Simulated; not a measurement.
# Ge: one candidate structure, part 2 of 3

Where does Ge go from the start given, alpha-gallium type (Cmce, No. 64)?

DFT PBEsol, scalar-relativistic, plane waves, PAW. The steps go on from the part before.

## (4) The relaxation

input.yaml

```yaml
crystal:
  lattice:
    - [2.3756675486, -3.8064989026, 0.0]
    - [2.3756675486, 3.8064989026, 0.0]
    - [0.0, 0.0, 4.6988836848]
  atoms:
    - { symbol: Ge, position: [0.1601872157, 0.8398127843, 0.0994672884] }
    - { symbol: Ge, position: [0.6601872157, 0.3398127843, 0.4005327116] }
    - { symbol: Ge, position: [0.8398127843, 0.1601872157, 0.9005327116] }
    - { symbol: Ge, position: [0.3398127843, 0.6601872157, 0.5994672884] }
basis:
  ecutwfc: 420
kpoints:
  mp_grid: { grid: [12, 12, 10] }
hamiltonian:
  xc: pbesol
scf:
  occupations: { method: gaussian, width: 0.1 }
output:
  forces: true
  stress: true
  eigenvalues: true
relax:
  adjacent_minimum: "off"
  f_tol: 0.01
  max_steps: 80
  cell: { stress_tol: 0.05 }
```

Output:

```text
Warning: RAYON_NUM_THREADS=1 ignored (pool sized by the plan → 1); use --threads N
Engine: dft, x86_64-unknown-linux-gnu
Pseudopotentials: kind: paw
Pseudopotential: Ge, paw, valence charge 14, recommended cutoff 420 eV (normal), Ge.paw
Functional definition: PBEsol
  exchange = pbesol_x
  correlation = pbesol_c
Crystal: 4 atoms, lattice volume = 84.984 Å³
Basis set: ecut = 420 eV, 1661 PW (Γ), exchange–correlation on 60×60×64 points (8 copies of the dense FFT grid, shifted against one another)
Bands: 34, of which v1, the nominal top of the filled ones, is band 28 counted from 1 (27 counted from 0)
Symmetry: 8 space group operations
Space group: Cmce (ITA 64), of the structure as read, at distance tolerance 4.4e-5 Å
k-points: 258 of 1440
Non-local potential: Ge, projectors of the file, l = 0: 2, l = 1: 2, l = 2: 3, l = 3: 1
PAW form: soft (Blöchl's): semilocal exchange-correlation on the pseudo side does not see the compensation charge
PAW frozen core: Ge, regenerated for the run's functional, and the local potential with it (the file was generated under x = pbe(κ = 0.804, μ = 0.2195149727645171), c = pbe(β = 0.06672455060314922))
PAW one-centre angular grid: Ge, 590 points (default); XC on 64 Gauss nodes
Initial density: superposition of atomic densities (neutral atoms: chi_scale 0, normalization atom), corrected by the library's trained network
Initial wavefunctions: pseudopotential atomic-orbital guess
Functional: x = pbesol(κ = 0.804, μ = 0.12345679012345678), c = pbesol(β = 0.046)
SCF iter   1: F=—  HF=-17012.793947 eV  |F-HF|=—  |Δ(HF+E_count)|=         —  Δρ=2.25e-3  dr2=2.37e-3  ethr=1.77e-3  ⟨swp⟩=5.5  Hψ=32787  notcnv=0
preconditioner: auto → Kerker (q_TF=auto, 2.545 Å⁻¹)  [metal: Δε(μ)=0.005 eV  Ē_g=22.113 eV  σ=0.100 eV  W_gap=0.03  n_scr=20 (ndim 8)  ℏωp=30.1 eV  f_vac=0.007  D(μ)=1.61/eV (n_scr^D=8)]
SCF iter   2: F=—  HF=-17012.791554 eV  |F-HF|=—  |Δ(HF+E_count)|=   2.39e-3  Δρ=1.23e-3  dr2=8.89e-4  ethr=4.23e-6  ⟨swp⟩=2.0  Hψ=16160  notcnv=0
SCF iter   3: F=—  HF=-17012.791612 eV  |F-HF|=—  |Δ(HF+E_count)|=   5.78e-5  Δρ=5.03e-4  dr2=2.28e-4  ethr=1.59e-6  ⟨swp⟩=1.0  Hψ=8441  notcnv=0
SCF iter   4: F=—  HF=-17012.791622 eV  |F-HF|=—  |Δ(HF+E_count)|=   9.31e-6  Δρ=1.06e-4  dr2=1.66e-5  ethr=4.07e-7  ⟨swp⟩=2.1  Hψ=9489  notcnv=0
SCF iter   5: F=—  HF=-17012.791640 eV  |F-HF|=—  |Δ(HF+E_count)|=   1.86e-5  Δρ=4.70e-5  dr2=1.35e-6  ethr=2.97e-8  ⟨swp⟩=2.0  Hψ=15693  notcnv=0
SCF iter   6: F=—  HF=-17012.791640 eV  |F-HF|=—  |Δ(HF+E_count)|=   3.12e-7  Δρ=2.28e-5  dr2=2.19e-7  ethr=2.41e-9  ⟨swp⟩=2.0  Hψ=15687  notcnv=0
SCF iter   7: F=-17012.791640 eV  HF=-17012.791640 eV  |F-HF|=2.38e-8  |Δ(HF+E_count)|=   1.23e-7  Δρ=5.69e-6  dr2=1.86e-8  ethr=1.79e-10  ⟨swp⟩=6.7  Hψ=30268  notcnv=0
SCF 1 converged in 7 iterations: F = -17012.791640 eV  dr2 = 1.86e-8
relax step   1: F+E_penalty+E_count = -17012.79163972 eV  Δ(F+E_penalty+E_count) = +0.000e0 eV  max|allowed force component| = 7.302e-2 eV/Å  Δτ_max = 0.0000 Å  P = -0.224 GPa  Ω = 84.984 Å³  (7 SCF iters, dr2 threshold 1.00e-7 eV, accepted)
Crystal: 4 atoms, lattice volume = 84.731 Å³
Basis set: ecut = 420 eV, 1653 PW (Γ), exchange–correlation on 60×60×64 points (8 copies of the dense FFT grid, shifted against one another)
Initial density: handed on by an earlier stage of this run
Initial wavefunctions: those handed on with the density
iter 1 solved again at ethr=1.56e-6 eV; its pass at ethr=3.10e-3 eV (dr2=8.75e-4 eV) is discarded
SCF iter   1: F=—  HF=-17012.806399 eV  |F-HF|=—  |Δ(HF+E_count)|=         —  Δρ=1.33e-3  dr2=8.64e-4  ethr=1.56e-6  ⟨swp⟩=1.7  Hψ=42374  notcnv=0
preconditioner: auto → Kerker (q_TF=auto, 2.546 Å⁻¹)  [metal: Δε(μ)=0.021 eV  Ē_g=22.169 eV  σ=0.100 eV  W_gap=0.12  n_scr=20 (ndim 8)  ℏωp=30.2 eV  f_vac=0.002  D(μ)=1.31/eV (n_scr^D=8)]
SCF iter   2: F=—  HF=-17012.806328 eV  |F-HF|=—  |Δ(HF+E_count)|=   7.09e-5  Δρ=8.17e-4  dr2=3.56e-4  ethr=1.54e-6  ⟨swp⟩=1.0  Hψ=8772  notcnv=0
SCF iter   3: F=—  HF=-17012.806287 eV  |F-HF|=—  |Δ(HF+E_count)|=   4.05e-5  Δρ=9.89e-5  dr2=5.00e-6  ethr=6.37e-7  ⟨swp⟩=1.2  Hψ=9076  notcnv=0
SCF iter   4: F=—  HF=-17012.806285 eV  |F-HF|=—  |Δ(HF+E_count)|=   2.67e-6  Δρ=4.85e-5  dr2=1.40e-6  ethr=7.14e-10  ⟨swp⟩=5.7  Hψ=38142  notcnv=0
SCF iter   5: F=-17012.806285 eV  HF=-17012.806285 eV  |F-HF|=3.50e-8  |Δ(HF+E_count)|=   2.57e-8  Δρ=1.37e-5  dr2=1.68e-7  ethr=7.14e-10  ⟨swp⟩=5.0  Hψ=31943  notcnv=0
SCF 2 converged in 5 iterations: F = -17012.806285 eV  dr2 = 1.68e-7
relax step   2: F+E_penalty+E_count = -17012.80628458 eV  Δ(F+E_penalty+E_count) = -1.464e-2 eV  max|allowed force component| = 7.843e-2 eV/Å  Δτ_max = 0.0241 Å  P = -0.238 GPa  Ω = 84.731 Å³  energy of the carried Pulay correction = +4.070e-5 eV  (5 SCF iters, dr2 threshold 4.00e-7 eV, accepted)
Crystal: 4 atoms, lattice volume = 84.502 Å³
Basis set: ecut = 420 eV, 1635 PW (Γ), exchange–correlation on 60×60×64 points (8 copies of the dense FFT grid, shifted against one another)
iter 1 solved again at ethr=1.97e-6 eV; its pass at ethr=3.10e-3 eV (dr2=1.11e-3 eV) is discarded
SCF iter   1: F=—  HF=-17012.824994 eV  |F-HF|=—  |Δ(HF+E_count)|=         —  Δρ=1.47e-3  dr2=1.09e-3  ethr=1.97e-6  ⟨swp⟩=2.3  Hψ=48541  notcnv=0
preconditioner: auto → Kerker (q_TF=auto, 2.547 Å⁻¹)  [metal: Δε(μ)=0.008 eV  Ē_g=22.181 eV  σ=0.100 eV  W_gap=0.04  n_scr=20 (ndim 8)  ℏωp=30.2 eV  f_vac=0.000  D(μ)=1.59/eV (n_scr^D=8)]
SCF iter   2: F=—  HF=-17012.824901 eV  |F-HF|=—  |Δ(HF+E_count)|=   9.34e-5  Δρ=9.05e-4  dr2=4.52e-4  ethr=1.94e-6  ⟨swp⟩=1.0  Hψ=8772  notcnv=0
SCF iter   3: F=—  HF=-17012.824842 eV  |F-HF|=—  |Δ(HF+E_count)|=   5.88e-5  Δρ=9.89e-5  dr2=5.18e-6  ethr=8.07e-7  ⟨swp⟩=1.1  Hψ=8838  notcnv=0
SCF iter   4: F=—  HF=-17012.824840 eV  |F-HF|=—  |Δ(HF+E_count)|=   1.72e-6  Δρ=3.76e-5  dr2=1.06e-6  ethr=7.14e-10  ⟨swp⟩=6.3  Hψ=39033  notcnv=0
SCF iter   5: F=-17012.824840 eV  HF=-17012.824840 eV  |F-HF|=8.23e-9  |Δ(HF+E_count)|=   6.17e-7  Δρ=1.24e-5  dr2=1.39e-7  ethr=7.14e-10  ⟨swp⟩=5.0  Hψ=37070  notcnv=0
SCF 3 converged in 5 iterations: F = -17012.824840 eV  dr2 = 1.39e-7
relax step   3: F+E_penalty+E_count = -17012.82483960 eV  Δ(F+E_penalty+E_count) = -1.856e-2 eV  max|allowed force component| = 8.666e-2 eV/Å  Δτ_max = 0.0249 Å  P = -0.220 GPa  Ω = 84.502 Å³  energy of the carried Pulay correction = +7.766e-5 eV  (5 SCF iters, dr2 threshold 4.00e-7 eV, accepted)
[... from here on, the SCF cycles and remarks between the steps are left out ...]
relax step   4: F+E_penalty+E_count = -17012.91405220 eV  Δ(F+E_penalty+E_count) = -8.921e-2 eV  max|allowed force component| = 8.033e-2 eV/Å  Δτ_max = 0.0874 Å  P = -0.172 GPa  Ω = 83.275 Å³  energy of the carried Pulay correction = +2.772e-4 eV  (6 SCF iters, dr2 threshold 4.00e-7 eV, accepted)
relax step   5: F+E_penalty+E_count = -17013.01910693 eV  Δ(F+E_penalty+E_count) = -1.051e-1 eV  max|allowed force component| = 7.555e-2 eV/Å  Δτ_max = 0.0682 Å  P = -0.268 GPa  Ω = 81.767 Å³  energy of the carried Pulay correction = +5.268e-4 eV  (6 SCF iters, dr2 threshold 4.00e-7 eV, accepted)
relax step   6: F+E_penalty+E_count = -17013.03845849 eV  Δ(F+E_penalty+E_count) = -1.935e-2 eV  max|allowed force component| = 2.683e-1 eV/Å  Δτ_max = 0.0268 Å  P = +1.207 GPa  Ω = 79.519 Å³  energy of the carried Pulay correction = +9.070e-4 eV  (7 SCF iters, dr2 threshold 4.00e-7 eV, accepted)
relax step   7: F+E_penalty+E_count = -17013.05866223 eV  Δ(F+E_penalty+E_count) = -2.020e-2 eV  max|allowed force component| = 1.520e-1 eV/Å  Δτ_max = 0.0730 Å  P = -0.776 GPa  Ω = 80.528 Å³  energy of the carried Pulay correction = +7.350e-4 eV  (6 SCF iters, dr2 threshold 4.00e-7 eV, accepted)
relax step   8: F+E_penalty+E_count = -17013.07805997 eV  Δ(F+E_penalty+E_count) = -1.940e-2 eV  max|allowed force component| = 1.729e-2 eV/Å  Δτ_max = 0.0818 Å  P = -1.028 GPa  Ω = 80.449 Å³  energy of the carried Pulay correction = +7.485e-4 eV  (6 SCF iters, dr2 threshold 4.00e-7 eV, accepted)
relax step   9: F+E_penalty+E_count = -17013.12106006 eV  Δ(F+E_penalty+E_count) = -4.300e-2 eV  max|allowed force component| = 1.437e-1 eV/Å  Δτ_max = 0.1249 Å  P = -0.427 GPa  Ω = 78.300 Å³  energy of the carried Pulay correction = +1.118e-3 eV  (6 SCF iters, dr2 threshold 4.00e-7 eV, accepted)
relax step  10: F+E_penalty+E_count = -17013.21845739 eV  Δ(F+E_penalty+E_count) = -9.740e-2 eV  max|allowed force component| = 1.824e-1 eV/Å  Δτ_max = 0.1994 Å  P = +0.177 GPa  Ω = 75.764 Å³  energy of the carried Pulay correction = +1.566e-3 eV  (7 SCF iters, dr2 threshold 4.00e-7 eV, accepted)
relax step  11: F+E_penalty+E_count = -17013.05398383 eV  Δ(F+E_penalty+E_count) = +1.645e-1 eV  max|allowed force component| = 6.966e-1 eV/Å  Δτ_max = 0.1962 Å  P = +3.109 GPa  Ω = 74.008 Å³  energy of the carried Pulay correction = +1.885e-3 eV  (7 SCF iters, dr2 threshold 4.00e-7 eV, rejected (line search))
relax step  12: F+E_penalty+E_count = -17013.23604410 eV  Δ(F+E_penalty+E_count) = -1.759e-2 eV  max|allowed force component| = 3.062e-2 eV/Å  Δτ_max = 0.0524 Å  P = +0.017 GPa  Ω = 75.735 Å³  energy of the carried Pulay correction = +1.571e-3 eV  (9 SCF iters, accepted)
relax step  13: F+E_penalty+E_count = -17013.23748831 eV  Δ(F+E_penalty+E_count) = -1.444e-3 eV  max|allowed force component| = 4.285e-3 eV/Å  Δτ_max = 0.0160 Å  P = -0.010 GPa  Ω = 75.745 Å³  energy of the carried Pulay correction = +1.570e-3 eV  (5 SCF iters, dr2 threshold 1.59e-7 eV, accepted)
relax step  14: F+E_penalty+E_count = -17013.23753085 eV  Δ(F+E_penalty+E_count) = -4.254e-5 eV  max|allowed force component| = 6.073e-5 eV/Å  Δτ_max = 0.0026 Å  P = +0.004 GPa  Ω = 75.727 Å³  energy of the carried Pulay correction = +1.573e-3 eV  (4 SCF iters, dr2 threshold 1.63e-8 eV, accepted)
relax step  15: F+E_penalty+E_count = -17013.24061281 eV  Δ(F+E_penalty+E_count) = -3.082e-3 eV  max|allowed force component| = 5.785e-5 eV/Å  Δτ_max = 0.0000 Å  P = +0.144 GPa  Ω = 75.727 Å³  stress off target by 4.00e-1 GPa  SCF on the basis re-selected at this cell (its energy is not comparable with the rows above)  (8 SCF iters)
relax step  16: F+E_penalty+E_count = -17013.24083343 eV  Δ(F+E_penalty+E_count) = -2.206e-4 eV  max|allowed force component| = 3.778e-4 eV/Å  Δτ_max = 0.0003 Å  P = -0.033 GPa  Ω = 75.896 Å³  energy of the carried Pulay correction = -2.961e-5 eV  (3 SCF iters, dr2 threshold 3.99e-7 eV, accepted)
relax step  17: F+E_penalty+E_count = -17013.24085721 eV  Δ(F+E_penalty+E_count) = -2.378e-5 eV  max|allowed force component| = 5.637e-5 eV/Å  Δτ_max = 0.0002 Å  P = +0.001 GPa  Ω = 75.861 Å³  energy of the carried Pulay correction = -2.365e-5 eV  (4 SCF iters, dr2 threshold 1.45e-8 eV, accepted)
iter 1 solved again at ethr=6.67e-8 eV; its pass at ethr=3.10e-3 eV (dr2=3.74e-5 eV) is discarded
SCF iter   1: F=—  HF=-17013.240886 eV  |F-HF|=—  |Δ(HF+E_count)|=         —  Δρ=2.76e-6  dr2=3.12e-9  ethr=6.67e-8  ⟨swp⟩=2.7  Hψ=50376  notcnv=0
eigensolver tolerance schedule: the retry pair's looser diagonalisation over-reported the residual by 11969.21 of it (diagonalisation noise at 0.35 of the residual, at the tolerance the schedule requests for it); recorded, not acted on — ethr = c·dr2/N_el stays at c = 1.0e-1
preconditioner: auto → Kerker (q_TF=auto, 2.594 Å⁻¹)  [metal: Δε(μ)=0.009 eV  Ē_g=22.608 eV  σ=0.100 eV  W_gap=0.05  n_scr=22 (ndim 8)  ℏωp=31.9 eV  f_vac=0.000  D(μ)=1.60/eV (n_scr^D=8)]
SCF iter   2: F=—  HF=-17013.240881 eV  |F-HF|=—  |Δ(HF+E_count)|=   5.53e-6  Δρ=1.92e-6  dr2=1.90e-9  ethr=5.58e-12  ⟨swp⟩=2.1  Hψ=16104  notcnv=0
SCF iter   3: F=—  HF=-17013.240881 eV  |F-HF|=—  |Δ(HF+E_count)|=  2.95e-10  Δρ=1.02e-6  dr2=6.75e-10  ethr=3.40e-12  ⟨swp⟩=2.0  Hψ=15983  notcnv=0
SCF iter   4: F=-17013.240881 eV  HF=-17013.240881 eV  |F-HF|=0.00e0  |Δ(HF+E_count)|=  5.09e-11  Δρ=2.15e-7  dr2=2.36e-11  ethr=1.00e-12  ⟨swp⟩=3.0  Hψ=28805  notcnv=0
SCF 18 converged in 4 iterations: F = -17013.240881 eV  dr2 = 2.36e-11
relax step  18: F+E_penalty+E_count = -17013.24088087 eV  Δ(F+E_penalty+E_count) = -2.366e-5 eV  max|allowed force component| = 5.586e-5 eV/Å  Δτ_max = 0.0000 Å  P = +0.001 GPa  Ω = 75.861 Å³  stress off target by 1.61e-2 GPa  SCF on the basis re-selected at this cell (its energy is not comparable with the rows above)  (4 SCF iters)
basis re-selected at this cell: Δ(F+E_penalty+E_count) = -2.366e-5 eV, ΔP = -0.000 GPa vs the last step (what re-selecting the basis moved, of the pressure what is left beyond the Pulay correction that the steps carried, after the strain that the cell walked since its last selection, with what the two solves' SCF thresholds leave and, on support functions, any second-order correction that the steps lacked; it is no measure of the basis error at this ecutwfc). This SCF's stress stands 1.61e-2 GPa from its target on what of the cell is left free (relax.cell.stress_tol is 5.00e-2 GPa) and its largest allowed force component is 5.59e-5 eV/Å (relax.f_tol is 1.00e-2 eV/Å): within both
SCF converged after 4 iterations
Free energy (F): -17013.240881 eV
Harris-Foulkes:  -17013.240881 eV  (|F-HF|=0.00e0)
Internal energy: -17013.232876 eV  (E = F + TS)
E sigma→0 (E₀):  -17013.236878 eV
Entropy (-TS):   -0.008005 eV (-2.001 meV/atom)
Fermi energy:    10.577469 eV
--- Per-component energies (eV) ---
  E_band       = -472.952369
  E_kinetic    = 444.777528
  E_local      = -8747.225458  (includes V_loc(G=0)·N_el)
  E_nonlocal   = 1673.144335
  E_hartree    = 3827.454123
  E_xc         = -300.871224
  E_vxc        = -259.994716  (∫ρ·V_xc dr)
  E_paw        = -7908.600632  (= ΣΔE_a)
  E_vpaw       = -1238.563782  (= ΣTr[D̂ρ^β])
  E_aug_tail   = 0.001218  (compensation charges beyond the density's cutoff)
  E_ewald      = -6005.584511
  E_core_change = 3.671745  (= ΣΔE_core)
  E_smearing   = -0.008005  (= −TS)
  E_closure    = -0.000000  (closes the sum)
  Σ components = -17013.240881   (vs F -17013.240881, Δ=0.00e0)
--- Forces (eV/Å), atoms counted from 1 ---
  atom   1  Ge    -0.00000000    -0.00002065    -0.00005586
  atom   2  Ge     0.00000000    -0.00002065     0.00005586
  atom   3  Ge     0.00000000     0.00002065     0.00005586
  atom   4  Ge    -0.00000000     0.00002065    -0.00005586
  max |Σ_I F_I| component: 6.78e-21 eV/Å
--- Stress (GPa, compression-positive) ---
        0.016075       0.000000      -0.000000
        0.000000      -0.012441       0.000000
       -0.000000       0.000000      -0.001933
  P = ⅓ Tr σ = 0.0006 GPa (0.006 kbar)
--- Band table (eV; the first three rows and the last of 258) ---
  k-point 0: bands = ["-14.1083", "-14.1078", "-14.0091", "-13.9880", "-13.9519", "-13.9519", "-13.9454", "-13.9454", "-13.9213", "-13.9213", "-13.8995", "-13.8995", "-13.8931", "-13.8921", "-13.8283", "-13.8271", "-13.8263", "-13.8108", "-13.8108", "-13.7414", "-2.5614", "3.8824", "3.8825", "5.6154", "7.0606", "7.0607", "7.8953", "7.9133", "13.5923", "13.8101", "13.8101", "15.7726", "15.7726", "17.3664"]
  k-point 1: bands = ["-14.1045", "-14.1001", "-14.0040", "-13.9906", "-13.9673", "-13.9673", "-13.9311", "-13.9311", "-13.9304", "-13.9304", "-13.8986", "-13.8986", "-13.8915", "-13.8906", "-13.8300", "-13.8299", "-13.8289", "-13.8013", "-13.8013", "-13.7512", "-2.4596", "3.9799", "3.9800", "4.9095", "7.1256", "7.1256", "8.0303", "8.3940", "12.6429", "12.6429", "14.0971", "16.4924", "16.7622", "17.0919"]
  k-point 2: bands = ["-14.0951", "-14.0759", "-13.9989", "-13.9884", "-13.9840", "-13.9840", "-13.9514", "-13.9514", "-13.9145", "-13.9145", "-13.8965", "-13.8965", "-13.8869", "-13.8865", "-13.8409", "-13.8345", "-13.8339", "-13.7812", "-13.7812", "-13.7793", "-2.1542", "3.6149", "4.2675", "4.2675", "7.3075", "7.3075", "8.3798", "9.1777", "11.0219", "11.0220", "14.9153", "15.4586", "15.4987", "15.9441"]
  k-point 257: bands = ["-14.0919", "-14.0919", "-13.9508", "-13.9508", "-13.9465", "-13.9465", "-13.9213", "-13.9213", "-13.9018", "-13.9018", "-13.9003", "-13.9003", "-13.8997", "-13.8997", "-13.8907", "-13.8907", "-13.8215", "-13.8215", "-13.8107", "-13.8107", "1.4013", "1.4013", "3.8773", "3.8773", "4.6741", "4.6741", "7.0565", "7.0565", "13.8215", "13.8215", "15.7918", "15.7918", "18.8127", "18.8127"]
--- Relaxed structure (16 steps of the walk, 15 accepted, 2 SCFs on fresh bases) ---
  F+E_penalty+E_count = -17013.24088087 eV   max|allowed force component| = 5.586e-5 eV/Å   (the final SCF, on the basis selected at the relaxed cell)
  cell:  # Å, volume = 75.8615 Å³
    - [2.6697848958353356, -3.767187390699897, 9.704598918785345e-18]
    - [2.6697848958353356, 3.767187390699897, 9.704598918785099e-18]
    - [1.9194933884533016e-17, -1.5231928013151944e-31, 3.7713575010919103]
  atoms:
    - { symbol: Ge, position: [0.1249996167631443, 0.8750003832368557, 0.25000707730782845] }
    - { symbol: Ge, position: [0.6249996167631442, 0.3750003832368558, 0.24999292269217158] }
    - { symbol: Ge, position: [0.8750003832368557, 0.1249996167631443, 0.7499929226921717] }
    - { symbol: Ge, position: [0.3750003832368558, 0.6249996167631442, 0.7500070773078285] }
```

It took 6.3 min on 1 thread of an x86-64 CPU, shared host; peak memory 0.82 GiB.

The steps of the relaxation:

| step | E - E(step 1) (eV/cell) | largest force component (eV/Å) | pressure (GPa) | volume (Å³) |
| --- | --- | --- | --- | --- |
| 1 | 0.0000 | 0.0730 | -0.22 | 84.98 |
| 2 | -0.0146 | 0.0784 | -0.24 | 84.73 |
| 3 | -0.0332 | 0.0867 | -0.22 | 84.50 |
| 4 | -0.1224 | 0.0803 | -0.17 | 83.28 |
| 5 | -0.2275 | 0.0756 | -0.27 | 81.77 |
| 6 | -0.2468 | 0.2683 | 1.21 | 79.52 |
| 7 | -0.2670 | 0.1520 | -0.78 | 80.53 |
| 8 | -0.2864 | 0.0173 | -1.03 | 80.45 |
| 9 | -0.3294 | 0.1437 | -0.43 | 78.30 |
| 10 | -0.4268 | 0.1824 | 0.18 | 75.76 |
| 11 | -0.2623 | 0.6966 | 3.11 | 74.01 |
| 12 | -0.4444 | 0.0306 | 0.02 | 75.73 |
| 13 | -0.4458 | 0.0043 | -0.01 | 75.74 |
| 14 | -0.4459 | 0.0001 | 0.00 | 75.73 |
| 15 | -0.4490 | 0.0001 | 0.14 | 75.73 |
| 16 | -0.4492 | 0.0004 | -0.03 | 75.90 |
| 17 | -0.4492 | 0.0001 | 0.00 | 75.86 |
| 18 | -0.4492 | 0.0001 | 0.00 | 75.86 |

Step 1 is the start. Steps 15, 18 each repeat the geometry before them on a plane-wave basis chosen anew, so the energy can jump there without any move. The walk judges its steps with a correction for the finite basis (Pulay term) that this column leaves out, so accepted steps can climb here and lower ones be refused.

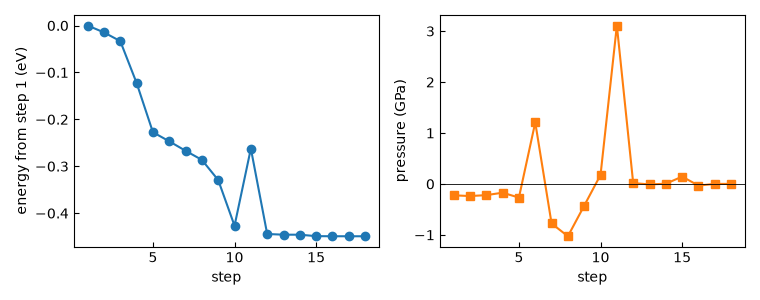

Energy and pressure along the relaxation.

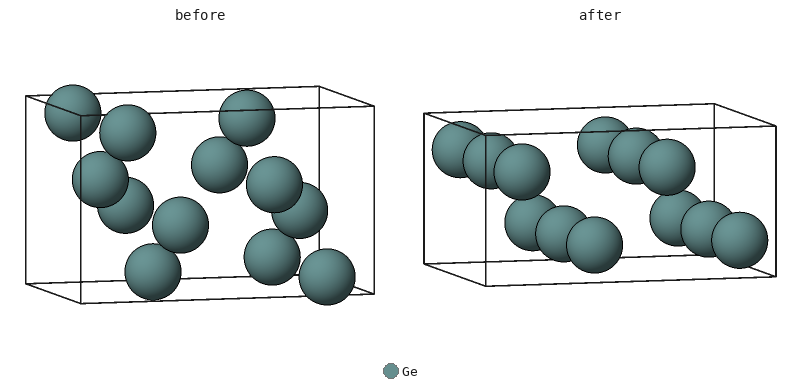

The structure before (left) and after (right) the relaxation, drawn at the same scale.

Lengths and angles in the start's conventional setting:

|  | before | after | change |
| --- | --- | --- | --- |
| a (Å) | 4.751 | 5.340 | +12.4 % |
| b (Å) | 7.613 | 7.534 | -1.0 % |
| c (Å) | 4.699 | 3.771 | -19.7 % |
| volume (Å³/atom) | 21.25 | 18.97 | -10.7 % |
| shortest distance (Å) | 2.612 | 2.665 | +2.0 % |
| space group (0.01 Å) | Cmce | Pm-3m | changed |

(Continued in part 3 of 3.)
